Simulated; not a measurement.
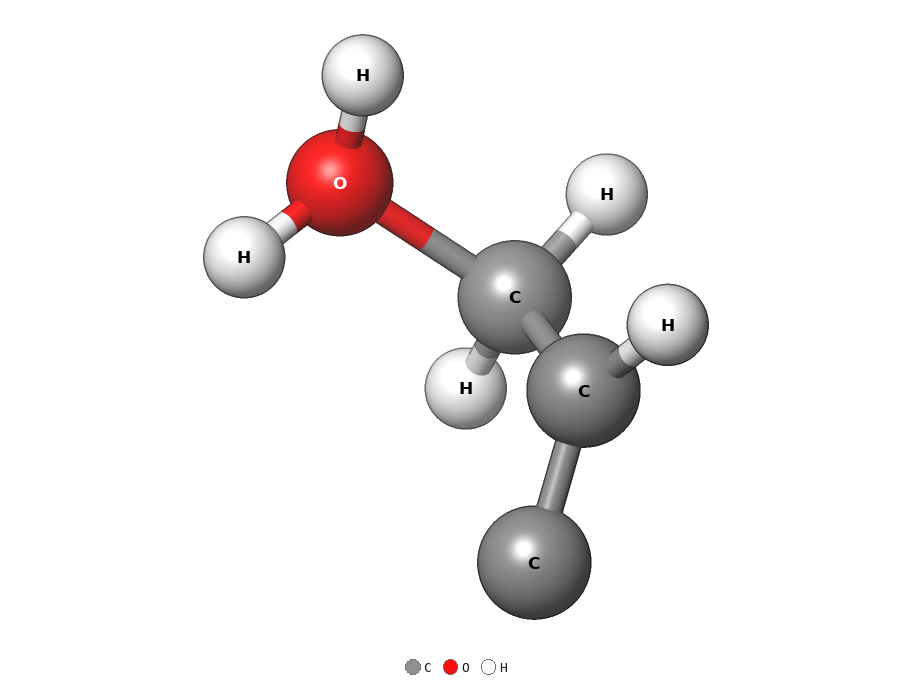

The species has charge +1 and is a spin singlet. The geometry was computed by an optimisation with PBE0-D4/def2-TZVP. No frequency run is at hand to confirm it as a minimum. Properties computed with RKS PBE0-D4/def2-TZVPP.

> What is the HOMO energy (Kohn–Sham orbital)?

−13.67 eV.

> Estimate the dispersion correction.

−8.9 kJ/mol.

> What is the HOMO–LUMO gap?

5.76 eV.

The PBE0-D4/def2-TZVPP run behind this (9 atoms in its input) needed 2.8 s of wall time on 2 threads of Arm Neoverse V1. The host was shared, so the time is rough. The program was a development build.
